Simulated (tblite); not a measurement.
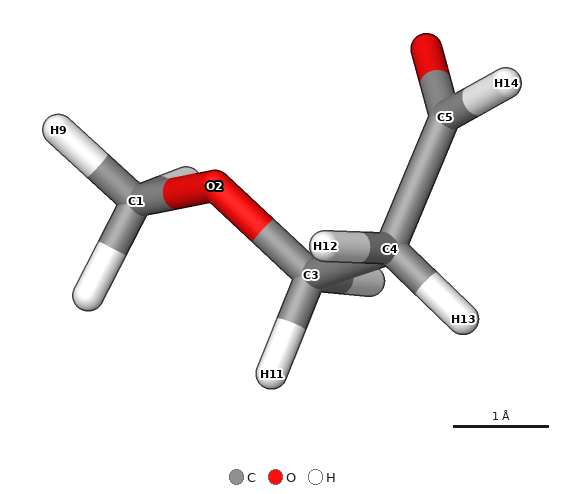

The starting structure (stick view, seen at a tilt; atoms are numbered from 1 in the order of the input). Bond lengths as drawn: C–C 1.50 Å, C–H 1.08 to 1.12 Å and C–O 1.22 to 1.38 Å.

C4H8O2 (charge +1): geometry relaxation

The run: geometry relaxation of C4H8O2, charge +1, multiplicity 2. Method and program: GFN2-xTB geometry optimisation, gas phase (tblite 0.8.0).

It belongs to a series of runs on one base structure; here: electron removed.

**Input file**
```
{"job": {"kind": "relax", "xc": "GFN2-xTB", "basis": "xTB"}, "charge": 1, "multiplicity": 2}
C     -2.109200     0.368500     0.361300
O     -0.780200     0.028700     0.469600
C     -0.040900     0.285600    -0.672100
C      1.382000    -0.120500    -0.433400
C      1.928200     0.653000     0.734800
O      1.270300     1.486500     1.330700
H     -2.617800    -0.179600    -0.462200
H     -2.261400     1.473100     0.286600
H     -2.609900     0.021500     1.300900
H     -0.122000     1.336000    -1.011500
H     -0.394400    -0.336000    -1.539000
H      1.374100    -1.182700    -0.114900
H      2.014900    -0.024200    -1.308400
H      2.965700     0.469600     1.035500
```

The first line tells a small driver script what to run in tblite; the rest is the geometry in Å.

Hardware: 1 CPU thread, shared host.

Launch command:
```bash
OMP_NUM_THREADS=1 python <driver script> task.json out
```

**What the program printed**
```
step      E/eV     max force
  0    -550.42386    2.876
  1    -550.46786    3.871
  2    -550.54951    0.427
  3    -550.56276    0.307
  4    -550.58339    0.272
  5    -550.58976    0.245
  6    -550.60092    0.200
  7    -550.60554    0.193
  8    -550.61154    0.231
  9    -550.61590    0.234
 10    -550.62022    0.151
 11    -550.62396    0.137
 12    -550.62784    0.141
 13    -550.63129    0.172
 14    -550.63421    0.132
 15    -550.63722    0.157
 16    -550.64098    0.189
 17    -550.64527    0.186
 18    -550.64928    0.202
 19    -550.65244    0.164
 20    -550.65525    0.154
 21    -550.65912    0.197
 22    -550.66482    0.235
 23    -550.67146    0.252
 24    -550.67705    0.219
 25    -550.67900    0.890
 26    -550.68610    0.290
 27    -550.69169    0.130
 28    -550.69672    0.143
 29    -550.70044    0.184
 30    -550.70303    0.200
 31    -550.70760    0.203
 32    -550.71226    0.173
 33    -550.71651    0.129
 34    -550.71857    0.113
 35    -550.72026    0.088
 36    -550.72213    0.119
 37    -550.72413    0.151
 38    -550.72595    0.165
 39    -550.72753    0.153
 40    -550.72875    0.093
 41    -550.72961    0.085
 42    -550.73022    0.075
 43    -550.73097    0.088
 44    -550.73202    0.113
 45    -550.73356    0.118
 46    -550.73535    0.110
 47    -550.73697    0.117
 48    -550.73820    0.087
 49    -550.73910    0.058
 50    -550.73976    0.062
 51    -550.74021    0.054
 52    -550.74050    0.045
 53    -550.74076    0.046
 54    -550.74106    0.058
 55    -550.74139    0.061
 56    -550.74168    0.046
 57    -550.74192    0.042
 58    -550.74213    0.035
 59    -550.74235    0.034
 60    -550.74254    0.035
 61    -550.74268    0.026
 62    -550.74277    0.031
 63    -550.74286    0.031
 64    -550.74300    0.036
 65    -550.74314    0.027
 66    -550.74326    0.025
 67    -550.74336    0.026
 68    -550.74347    0.032
 69    -550.74363    0.041
 70    -550.74380    0.035
 71    -550.74393    0.033
 72    -550.74405    0.034
 73    -550.74419    0.033
 74    -550.74445    0.043
 75    -550.74481    0.044
 76    -550.74518    0.055
 77    -550.74553    0.061
 78    -550.74589    0.070
 79    -550.74631    0.090
 80    -550.74670    0.080
 81    -550.74697    0.037
 82    -550.74711    0.028
 83    -550.74719    0.018
 84    -550.74724    0.021
 85    -550.74735    0.020
 86    -550.74746    0.020
 87    -550.74758    0.025
 88    -550.74771    0.031
 89    -550.74794    0.038
 90    -550.74832    0.045
 91    -550.74887    0.084
 92    -550.74894    0.140
 93    -550.74997    0.042
 94    -550.75037    0.033
 95    -550.75062    0.026
 96    -550.75073    0.036
 97    -550.75089    0.033
 98    -550.75099    0.019
 99    -550.75103    0.012
100    -550.75105    0.009
```

**Trajectory as extended XYZ (Å, eV, eV/Å), 8 of the 101 frames kept, from step=0 to step=100**
```
14
Properties=species:S:1:pos:R:3:forces:R:3 step=0 energy=-550.42386
C    -2.1092    0.3685    0.3613   -1.1850  -0.2100   1.2040
O    -0.7802    0.0287    0.4696    0.0290   0.2320  -0.6110
C    -0.0409    0.2856   -0.6721   -0.0760  -0.1900  -0.7740
C     1.3820   -0.1205   -0.4334    0.2850  -0.7970   0.5220
C     1.9282    0.6530    0.7348   -1.3530   2.2120   1.2440
O     1.2703    1.4865    1.3307    1.1970  -1.7910  -0.9760
H    -2.6178   -0.1796   -0.4622    0.2450   0.5590   0.0640
H    -2.2614    1.4731    0.2866   -0.0170  -0.5990  -0.2500
H    -2.6099    0.0215    1.3009    0.3940   0.3380  -0.4950
H    -0.1220    1.3360   -1.0115   -0.1430  -0.1140   0.0790
H    -0.3944   -0.3360   -1.5390   -0.0140   0.2400   0.3270
H     1.3741   -1.1827   -0.1149    0.2700   0.2880  -0.0960
H     2.0149   -0.0242   -1.3084    0.1590   0.0590  -0.0970
H     2.9657    0.4696    1.0355    0.2080  -0.2260  -0.1420
14
Properties=species:S:1:pos:R:3:forces:R:3 step=14 energy=-550.63421
C    -2.1632    0.3905    0.3870    0.0350  -0.0350   0.0720
O    -0.8220    0.0245    0.3870    0.0410  -0.0880   0.0900
C    -0.0336    0.2457   -0.7299   -0.0540   0.0190   0.0080
C     1.4058   -0.1305   -0.4112   -0.0460   0.0120  -0.0200
C     1.9148    0.6842    0.7650   -0.0300  -0.0940   0.0260
O     1.2505    1.3891    1.4415   -0.0210  -0.0580   0.0050
H    -2.7136   -0.0987   -0.4318    0.0180   0.1100  -0.0070
H    -2.3140    1.4764    0.2881    0.0490  -0.0530  -0.0740
H    -2.5665    0.0543    1.3426   -0.0160   0.0390   0.0200
H    -0.1205    1.2894   -1.0727    0.0030   0.0480  -0.0760
H    -0.3785   -0.3758   -1.5781    0.0790  -0.0550  -0.0080
H     1.4856   -1.1744   -0.0825   -0.0380   0.0550  -0.0580
H     2.0626    0.0117   -1.2709   -0.0250  -0.0210  -0.0040
H     2.9921    0.4930    0.9438    0.0050   0.1210   0.0260
14
Properties=species:S:1:pos:R:3:forces:R:3 step=29 energy=-550.70044
C    -2.0943    0.4531    0.4091   -0.0240   0.0170   0.0570
O    -0.8172   -0.0863    0.3451    0.0040  -0.0450   0.0170
C    -0.0452    0.1754   -0.7715    0.0670  -0.0140   0.0320
C     1.4159   -0.1109   -0.4380    0.0570  -0.0190   0.0010
C     1.8211    0.6574    0.8021   -0.0470   0.0380   0.0030
O     1.0574    1.0575    1.6123   -0.0430  -0.0280  -0.0720
H    -2.7416    0.0221   -0.3694   -0.0380  -0.0140  -0.0060
H    -2.1057    1.5401    0.2629    0.0220   0.0330  -0.0040
H    -2.4946    0.1951    1.3869   -0.0440   0.0030   0.0760
H    -0.2250    1.1995   -1.1390    0.1440  -0.0750  -0.0860
H    -0.3057   -0.5245   -1.5926   -0.0370   0.0760   0.0290
H     1.5302   -1.1607   -0.1393    0.0340  -0.0080  -0.0350
H     2.0823    0.0808   -1.2761   -0.0060   0.0470  -0.0460
H     2.9218    0.7809    0.8854   -0.0890  -0.0100   0.0330
14
Properties=species:S:1:pos:R:3:forces:R:3 step=43 energy=-550.73097
C    -2.0508    0.5014    0.4389    0.0360  -0.0040   0.0020
O    -0.8149   -0.1266    0.3218    0.0270   0.0020  -0.0130
C    -0.0334    0.1127   -0.7989   -0.0250   0.0070  -0.0160
C     1.4402   -0.1232   -0.4608   -0.0490   0.0010  -0.0370
C     1.7288    0.6311    0.8158   -0.0490   0.0580  -0.0410
O     0.8929    0.9000    1.6108   -0.0170   0.0080   0.0220
H    -2.7652    0.0912   -0.2929    0.0010  -0.0120   0.0240
H    -2.0000    1.5834    0.2641    0.0270  -0.0240   0.0060
H    -2.4188    0.2851    1.4426    0.0040   0.0210  -0.0050
H    -0.1899    1.1261   -1.1990   -0.0290  -0.0300  -0.0300
H    -0.3044   -0.6066   -1.5954    0.0190   0.0110   0.0040
H     1.6349   -1.1749   -0.2209   -0.0090  -0.0020   0.0100
H     2.0903    0.1635   -1.2865    0.0170   0.0280   0.0350
H     2.7897    0.9166    0.9383    0.0460  -0.0640   0.0390
14
Properties=species:S:1:pos:R:3:forces:R:3 step=57 energy=-550.74192
C    -2.0255    0.5123    0.4535   -0.0100  -0.0100  -0.0090
O    -0.8128   -0.1450    0.2894   -0.0030   0.0040   0.0290
C    -0.0389    0.0984   -0.8348    0.0000  -0.0170   0.0170
C     1.4372   -0.0954   -0.4739    0.0110   0.0060   0.0200
C     1.6870    0.6275    0.8274    0.0170   0.0010   0.0130
O     0.8297    0.9251    1.5896   -0.0030  -0.0190  -0.0370
H    -2.7852    0.0936   -0.2261   -0.0090   0.0050   0.0090
H    -1.9572    1.5872    0.2497   -0.0110  -0.0130  -0.0060
H    -2.3472    0.3245    1.4793    0.0010   0.0290  -0.0110
H    -0.2269    1.0924   -1.2656   -0.0050  -0.0100   0.0120
H    -0.2812   -0.6561   -1.6063    0.0130   0.0060  -0.0290
H     1.6621   -1.1461   -0.2544   -0.0040   0.0050  -0.0150
H     2.1009    0.2325   -1.2736   -0.0100   0.0150   0.0150
H     2.7573    0.8285    1.0235    0.0140  -0.0040  -0.0100
14
Properties=species:S:1:pos:R:3:forces:R:3 step=71 energy=-550.74393
C    -2.0267    0.5159    0.4492    0.0070   0.0040   0.0020
O    -0.8216   -0.1574    0.2895    0.0110   0.0270  -0.0030
C    -0.0409    0.0902   -0.8293    0.0020   0.0010  -0.0110
C     1.4390   -0.0904   -0.4730   -0.0010   0.0030  -0.0140
C     1.6853    0.6150    0.8365   -0.0090   0.0050   0.0090
O     0.8234    0.9196    1.5909    0.0220  -0.0240   0.0000
H    -2.8042    0.0731   -0.1940    0.0010  -0.0070   0.0030
H    -1.9545    1.5805    0.2003   -0.0130  -0.0110  -0.0150
H    -2.3334    0.3760    1.4871    0.0040   0.0020   0.0080
H    -0.2344    1.0850   -1.2556    0.0000  -0.0080   0.0010
H    -0.2724   -0.6611   -1.6075   -0.0040   0.0000  -0.0020
H     1.6905   -1.1409   -0.2892   -0.0200  -0.0070   0.0220
H     2.0918    0.2731   -1.2659    0.0050   0.0130  -0.0170
H     2.7576    0.8009    1.0388   -0.0060   0.0020   0.0140
14
Properties=species:S:1:pos:R:3:forces:R:3 step=86 energy=-550.74746
C    -2.0370    0.5215    0.4355   -0.0120  -0.0040   0.0040
O    -0.8142   -0.1228    0.2987   -0.0050  -0.0190  -0.0010
C    -0.0378    0.1125   -0.8258   -0.0040  -0.0060  -0.0020
C     1.4438   -0.0723   -0.4788   -0.0030  -0.0030  -0.0020
C     1.6972    0.5769    0.8581    0.0120  -0.0020  -0.0120
O     0.8413    0.8595    1.6272   -0.0160   0.0070   0.0000
H    -2.8204   -0.0401   -0.0998    0.0010  -0.0010   0.0140
H    -2.0279    1.5451    0.0495   -0.0030   0.0140  -0.0110
H    -2.2962    0.5024    1.4969    0.0180  -0.0060  -0.0020
H    -0.2342    1.1031   -1.2608    0.0140   0.0020   0.0110
H    -0.2785   -0.6454   -1.5949   -0.0010   0.0090  -0.0160
H     1.7016   -1.1283   -0.3368   -0.0100   0.0110   0.0050
H     2.0902    0.3286   -1.2599    0.0050  -0.0100   0.0050
H     2.7715    0.7391    1.0686    0.0040   0.0080   0.0060
14
Properties=species:S:1:pos:R:3:forces:R:3 step=100 energy=-550.75105
C    -2.0425    0.5058    0.4262    0.0030   0.0040  -0.0030
O    -0.8184   -0.1308    0.2656    0.0000   0.0010   0.0010
C    -0.0270    0.1486   -0.8371    0.0020  -0.0010   0.0000
C     1.4441   -0.0782   -0.4769    0.0020  -0.0020   0.0020
C     1.6951    0.5633    0.8656   -0.0010  -0.0020   0.0020
O     0.8318    0.8449    1.6275    0.0010   0.0010   0.0000
H    -2.8463   -0.1423    0.0403    0.0030   0.0040   0.0080
H    -2.0960    1.4764   -0.0740    0.0000  -0.0030  -0.0040
H    -2.2178    0.6076    1.5022   -0.0020  -0.0080  -0.0040
H    -0.1991    1.1654   -1.2193    0.0000   0.0000  -0.0020
H    -0.2698   -0.5590   -1.6524   -0.0030   0.0000  -0.0010
H     1.6646   -1.1414   -0.3280   -0.0030  -0.0030  -0.0010
H     2.1130    0.2995   -1.2500   -0.0020   0.0060   0.0050
H     2.7675    0.7198    1.0880    0.0000   0.0000  -0.0040
```

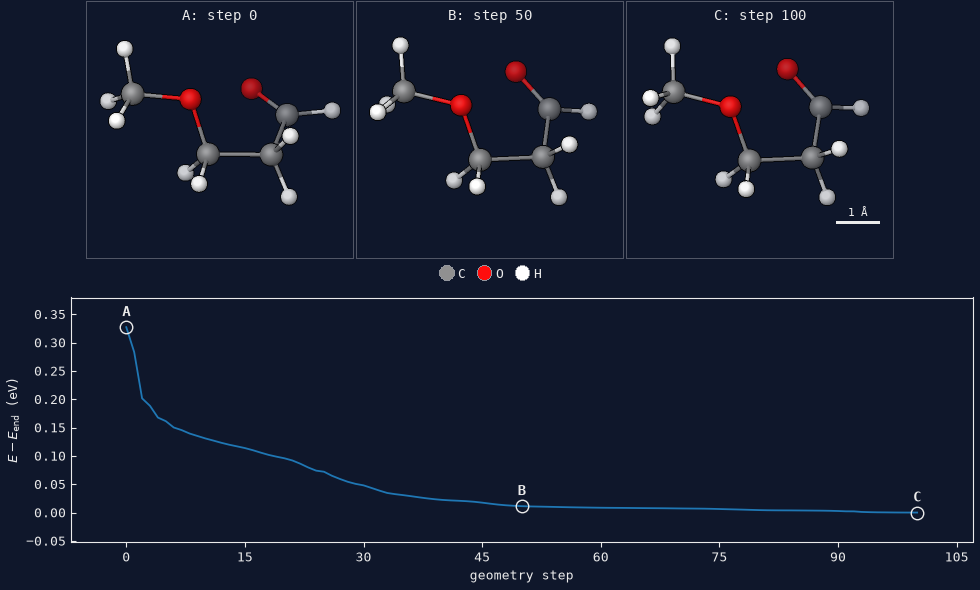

Frames of the relaxation (ball-and-stick view, seen at a tilt) above the curves, on which the letters mark them (steps are counted from 0).

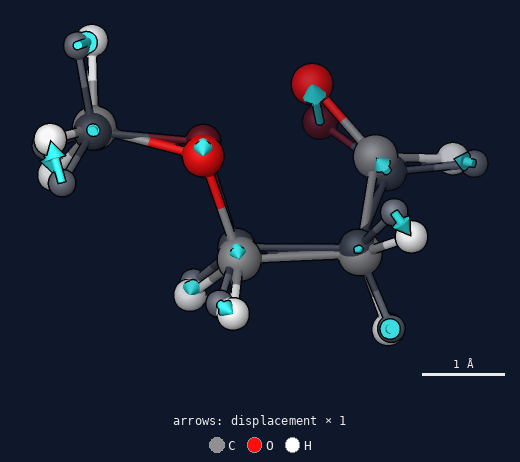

Start (faint) and end (solid) with the displacements as teal arrows, at true length (ball-and-stick view, seen at a tilt). The two geometries are laid on each other by the best rigid fit. O6 moves most after the best rigid fit: 0.85 Å. Largest moves by element: O 0.85 Å, H 0.72 Å, C 0.28 Å. Distances before and after: C3–C4 1.499 → 1.531 Å, C5–O6 1.218 → 1.185 Å, C1–H8 1.118 → 1.093 Å, C3–H11 1.124 → 1.107 Å. Among the angles that change: C1–O2–C3 113.9° → 120.2°, C4–C5–H14 118.1° → 113.6°, C3–C4–H12 107.4° → 111.6°. Over 100 geometry steps the energy falls by 0.327 eV. The largest force component goes from 2.2 to 0.008 eV/Å. (Atoms are counted from 1 in the order of the input.)

**Summary**

- outcome: converged
- total energy: −550.7510 eV
- wall time: 0.69 s
- peak memory: 0.18 GiB

Hardware used: one thread of Arm Neoverse N1. The machine was shared with other jobs.
